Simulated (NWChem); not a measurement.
**Single-point calculation, with input and output: C2H2F2Si**

- system: C2H2F2Si
- method: BLYP/pcseg-1, RKS (NWChem 7.3.0)

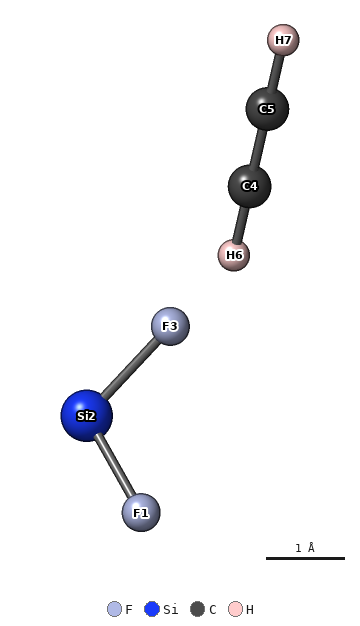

*The structure (ball-and-stick view, seen at an oblique angle; atoms are numbered from 1 in the order of the input).*

Bond lengths as drawn: C–C 1.20 Å, C–H 1.06 Å and F–Si 1.60 Å.

## Input
```
start work
memory 2200 mb
charge 0

geometry noautosym nocenter noautoz
   F      0.166300     1.246800     0.229400
   Si    -0.594900    -0.046400    -0.330100
   F      0.428600    -1.200400     0.100700
   C     -0.672160    -3.749690     1.643870
   C      0.133780    -4.542950     1.251370
   H     -1.389010    -3.044060     1.993040
   H      0.850640    -5.248580     0.902190
end

basis spherical bse
   F library pcseg-1
   Si library pcseg-1
   C library pcseg-1
   H library pcseg-1
end

dft
   xc becke88 lyp
   grid fine
   convergence energy 1e-08
   maxiter 100
   mulliken
   noprint "final vectors analysis"
end

task dft energy
```

Hardware: 1 thread of AMD EPYC (Zen 5), 16 GiB of memory available, shared host.

Launched with:
```bash
nwchem work.nw > work.out
```

## Output
```
Northwest Computational Chemistry Package (NWChem) 7.3.0
             --------------------------------------------------------

           Job information
           ---------------

    nwchem branch   = 7.3.0
    use scalapack   = T
    input           = work.nw
    prefix          = work.
    data base       = ./work.db
    status          = startup
    nproc           =        1

           Memory information
           ------------------

    heap     =     72089596 doubles =      550.0 Mbytes
    stack    =     72089601 doubles =      550.0 Mbytes
    global   =    144179200 doubles =     1100.0 Mbytes (distinct from heap & stack)
    total    =    288358397 doubles =     2200.0 Mbytes
    verify   = yes
    hardfail = no

           Directory information
           ---------------------

  0 permanent = .
  0 scratch   = .

                                NWChem Input Module
                                -------------------

 Scaling coordinates for geometry "geometry" by  1.889725989
 (inverse scale =  0.529177249)

                             Geometry "geometry" -> ""
                             -------------------------

 Output coordinates in angstroms (scale by  1.889725989 to convert to a.u.)

  No.       Tag          Charge          X              Y              Z
 ---- ---------------- ---------- -------------- -------------- --------------
    1 F                    9.0000     0.16630000     1.24680000     0.22940000
    2 Si                  14.0000    -0.59490000    -0.04640000    -0.33010000
    3 F                    9.0000     0.42860000    -1.20040000     0.10070000
    4 C                    6.0000    -0.67216000    -3.74969000     1.64387000
    5 C                    6.0000     0.13378000    -4.54295000     1.25137000
    6 H                    1.0000    -1.38901000    -3.04406000     1.99304000
    7 H                    1.0000     0.85064000    -5.24858000     0.90219000

      Atomic Mass
      -----------

      F                 18.998400
      Si                27.976930
      C                 12.000000
      H                  1.007825

 Effective nuclear repulsion energy (a.u.)     180.2379374749

            Nuclear Dipole moment (a.u.)
            ----------------------------
        X                 Y               Z
 ---------------- ---------------- ----------------
   -12.7427057999  -110.1341376829    35.1794602568

            XYZ format geometry
            -------------------
     7
 geometry
 F                     0.16630000     1.24680000     0.22940000
 Si                   -0.59490000    -0.04640000    -0.33010000
 F                     0.42860000    -1.20040000     0.10070000
 C                    -0.67216000    -3.74969000     1.64387000
 C                     0.13378000    -4.54295000     1.25137000
 H                    -1.38901000    -3.04406000     1.99304000
 H                     0.85064000    -5.24858000     0.90219000

 ==============================================================================
                                internuclear distances
 ------------------------------------------------------------------------------
       center one      |      center two      | atomic units |  angstroms
 ------------------------------------------------------------------------------
    2 Si               |   1 F                |     3.02641  |     1.60151
    3 F                |   2 Si               |     3.02643  |     1.60152
    5 C                |   4 C                |     2.26204  |     1.19702
    6 H                |   4 C                |     2.01210  |     1.06476
    7 H                |   5 C                |     2.01212  |     1.06477
 ------------------------------------------------------------------------------
                         number of included internuclear distances:          5
 ==============================================================================

 ==============================================================================
                                 internuclear angles
 ------------------------------------------------------------------------------
        center 1       |       center 2       |       center 3       |  degrees
 ------------------------------------------------------------------------------
    1 F                |   2 Si               |   3 F                |   100.61
    5 C                |   4 C                |   6 H                |   180.00
    4 C                |   5 C                |   7 H                |   180.00
 ------------------------------------------------------------------------------
                            number of included internuclear angles:          3
 ==============================================================================

                      Basis "ao basis" -> "" (spherical)
                      -----
  [basis functions not shown]

 Summary of "ao basis" -> "" (spherical)
 ------------------------------------------------------------------------------
       Tag                 Description            Shells   Functions and Types
 ---------------- ------------------------------  ------  ---------------------
 F                          pcseg-1                  6       14   3s2p1d
 Si                         pcseg-1                  8       18   4s3p1d
 C                          pcseg-1                  6       14   3s2p1d
 H                          pcseg-1                  3        5   2s1p

                                 NWChem DFT Module
                                 -----------------

 Summary of "ao basis" -> "ao basis" (spherical)
 ------------------------------------------------------------------------------
       Tag                 Description            Shells   Functions and Types
 ---------------- ------------------------------  ------  ---------------------
 F                          pcseg-1                  6       14   3s2p1d
 Si                         pcseg-1                  8       18   4s3p1d
 C                          pcseg-1                  6       14   3s2p1d
 H                          pcseg-1                  3        5   2s1p

  Caching 1-el integrals
  itol2e modified to match energy
  convergence criterion.
  tol_rho modified to match energy
  convergence criterion.

            General Information
            -------------------
          SCF calculation type: DFT
          Wavefunction type:  closed shell.
          No. of atoms     :     7
          No. of electrons :    46
           Alpha electrons :    23
            Beta electrons :    23
          Charge           :     0
          Spin multiplicity:     1
          Use of symmetry is: off; symmetry adaption is: off
          Maximum number of iterations: 100
          AO basis - number of functions:    84
                     number of shells:    38
          Convergence on energy requested:  1.00D-08
          Convergence on density requested:  1.00D-05
          Convergence on gradient requested:  5.00D-04

              XC Information
              --------------
                    Becke 1988 Exchange Functional  1.000
              Lee-Yang-Parr Correlation Functional  1.000

             Grid Information
             ----------------
          Grid used for XC integration:  fine
          Radial quadrature: Mura-Knowles
          Angular quadrature: Lebedev.
          Tag              B.-S. Rad. Rad. Pts. Rad. Cut. Ang. Pts.
          ---              ---------- --------- --------- ---------
          F                   0.50       70          15.0       590
          Si                  1.10      123          14.0       770
          C                   0.70       70          14.0       590
          H                   0.35       60          15.0       590
          Grid pruning is: on
          Number of quadrature shells:   523
          Spatial weights used:  Erf1

          Convergence Information
          -----------------------
          Convergence aids based upon iterative change in
          total energy or number of iterations.
          Levelshifting, if invoked, occurs when the
          HOMO/LUMO gap drops below (HL_TOL):  1.00D-02
          DIIS, if invoked, will attempt to extrapolate
          using up to (NFOCK): 10 stored Fock matrices.

                    Damping( 0%)  Levelshifting(0.5)       DIIS
                  --------------- ------------------- ---------------
          dE  on:    start            ASAP                start
          dE off:    2 iters        100 iters           100 iters

      Screening Tolerance Information
      -------------------------------
          Density screening/tol_rho:  1.00D-11
          AO Gaussian exp screening on grid/accAOfunc:  18
          CD Gaussian exp screening on grid/accCDfunc:  20
          XC Gaussian exp screening on grid/accXCfunc:  20
          Schwarz screening/accCoul:  1.00D-09

      Superposition of Atomic Density Guess
      -------------------------------------

 Sum of atomic energies:        -563.80341136

      Non-variational initial energy
      ------------------------------

 Total energy =    -564.891669
 1-e energy   =   -1138.282318
 2-e energy   =     393.152712
 HOMO         =      -0.313349
 LUMO         =      -0.030218

   Time after variat. SCF:      0.2

     ---------------------------------------------
      Total Density - Mulliken Population Analysis
     ---------------------------------------------

    Atom       Charge   Shell Charges
 -----------   ------   -------------------------------------------------------
    1 F    9     9.62   2.00  0.97  0.96  3.62  2.06  0.00
    2 Si  14    12.76   2.00  2.00  1.07  0.78  5.99  0.67  0.09  0.15
    3 F    9     9.62   2.00  0.97  0.96  3.62  2.06  0.00
    4 C    6     6.16   2.00  0.81  0.64  1.97  0.71  0.03
    5 C    6     6.16   2.00  0.81  0.64  1.98  0.71  0.03
    6 H    1     0.84   0.64  0.18  0.02
    7 H    1     0.84   0.64  0.18  0.02
   Time prior to 1st pass:      0.2

 Grid_pts file          = ./work.gridpts.0
 Record size in doubles =  12289        No. of grid_pts per rec  =   3070
 Max. records in memory =    146        Max. recs in file   = *********

           Memory utilization after 1st SCF pass:
           Heap Space remaining (MW):       36.73            36734716
          Stack Space remaining (MW):       72.09            72088972

   convergence    iter        energy       DeltaE   RMS-Dens  Diis-err    time
 ---------------- ----- ----------------- --------- --------- ---------  ------
 d= 0,ls=0.0,diis     1   -566.3809630315 -7.47D+02  2.18D-02  1.03D+00     0.8
 d= 0,ls=0.0,diis     2   -566.0720414343  3.09D-01  1.33D-02  4.64D+00     1.3
 d= 0,ls=0.0,diis     3   -566.4893640599 -4.17D-01  2.14D-03  4.82D-02     1.8
 d= 0,ls=0.0,diis     4   -566.4928748714 -3.51D-03  9.26D-04  5.50D-03     2.3
 d= 0,ls=0.0,diis     5   -566.4930173971 -1.43D-04  4.60D-04  4.37D-03     2.8
  Resetting Diis
 d= 0,ls=0.0,diis     6   -566.4934639284 -4.47D-04  1.48D-04  2.91D-04     3.3
 d= 0,ls=0.0,diis     7   -566.4934975178 -3.36D-05  1.80D-04  5.99D-05     3.9
 d= 0,ls=0.0,diis     8   -566.4934468755  5.06D-05  1.38D-04  4.94D-04     4.4
 d= 0,ls=0.0,diis     9   -566.4935032691 -5.64D-05  1.78D-05  6.84D-06     5.0
 d= 0,ls=0.0,diis    10   -566.4935040423 -7.73D-07  4.64D-06  1.93D-07     5.5
 d= 0,ls=0.0,diis    11   -566.4935040627 -2.04D-08  4.97D-07  2.05D-09     6.1
 d= 0,ls=0.0,diis    12   -566.4935040629 -2.05D-10  1.38D-07  5.57D-10     6.6

         Total DFT energy =     -566.493504062916
      One electron energy =    -1141.665150142905
           Coulomb energy =      448.258596967913
    Exchange-Corr. energy =      -53.324888362840
 Nuclear repulsion energy =      180.237937474915

 Numeric. integr. density =       46.000001076907

     Total iterative time =      6.4s

     ---------------------------------------------
      Total Density - Mulliken Population Analysis
     ---------------------------------------------

    Atom       Charge   Shell Charges
 -----------   ------   -------------------------------------------------------
    1 F    9     9.35   2.00  0.95  0.98  3.44  1.98  0.01
    2 Si  14    13.31   2.00  1.99  1.19  0.65  5.98  1.13  0.13  0.25
    3 F    9     9.34   2.00  0.95  0.98  3.44  1.97  0.01
    4 C    6     6.02   1.99  0.74  0.59  2.08  0.60  0.02
    5 C    6     6.04   1.99  0.74  0.60  2.08  0.60  0.02
    6 H    1     0.97   0.76  0.19  0.02
    7 H    1     0.97   0.76  0.19  0.02

     -------------------------------------------
      Total Density - Lowdin Population Analysis
     -------------------------------------------

    Atom       Charge   Shell Charges
 -----------   ------   -------------------------------------------------------
    1 F    9     9.26   1.99  0.94  0.86  3.32  2.14  0.01
    2 Si  14    13.49   2.00  1.95  0.93  0.80  5.87  1.20  0.35  0.38
    3 F    9     9.25   1.99  0.94  0.86  3.32  2.13  0.01
    4 C    6     6.07   1.98  0.59  0.40  1.89  1.16  0.05
    5 C    6     6.07   1.98  0.59  0.40  1.89  1.15  0.05
    6 H    1     0.93   0.63  0.25  0.06
    7 H    1     0.93   0.63  0.24  0.06

 center of mass
 --------------
 x =  -0.25359086 y =  -2.22450153 z =   0.71277503

 moments of inertia (a.u.)
 ------------------
        1536.204651102166         -11.137864209386           5.614062419872
         -11.137864209386         241.997911086873         388.046525714516
           5.614062419872         388.046525714516        1441.120860935410

     Multipole analysis of the density
     ---------------------------------

     L   x y z        total         alpha         beta         nuclear
     -   - - -        -----         -----         ----         -------
     0   0 0 0     -0.000000    -23.000000    -23.000000     46.000000

     1   1 0 0     -0.329728      6.206489      6.206489    -12.742706
     1   0 1 0     -0.045423     55.044357     55.044357   -110.134138
     1   0 0 1     -0.226938    -17.703199    -17.703199     35.179460

     2   2 0 0    -24.830168    -34.427090    -34.427090     44.024013
     2   1 1 0     -1.973439    -16.809217    -16.809217     31.644994
     2   1 0 1     -1.989309      6.406505      6.406505    -14.802318
     2   0 2 0    -26.728814   -499.019667   -499.019667    971.310520
     2   0 1 1      0.820515    143.600976    143.600976   -286.381436
     2   0 0 2    -25.041756    -70.525632    -70.525632    116.009509

 Task  times  cpu:        6.6s     wall:        6.6s
 Total times  cpu:        6.6s     wall:        6.6s
```

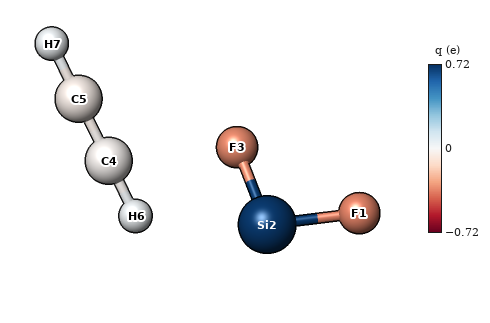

*Mulliken charges, as the colour of each atom (ball-and-stick view, seen at a tilt; atoms are numbered from 1 in the order of the input).*

By element: F −0.35 to −0.34, Si +0.69, C −0.04 to −0.02 and H +0.03 e.

## Summary

```json
{"quantity": "outcome", "value": "converged"}
{"quantity": "total energy", "value": "−566.493504 hartree"}
{"quantity": "basis functions", "value": "84"}
{"quantity": "dipole moment", "value": "1.02 D"}
{"quantity": "wall time", "value": "7.2 s"}
{"quantity": "peak memory", "value": "0.12 GiB"}
```
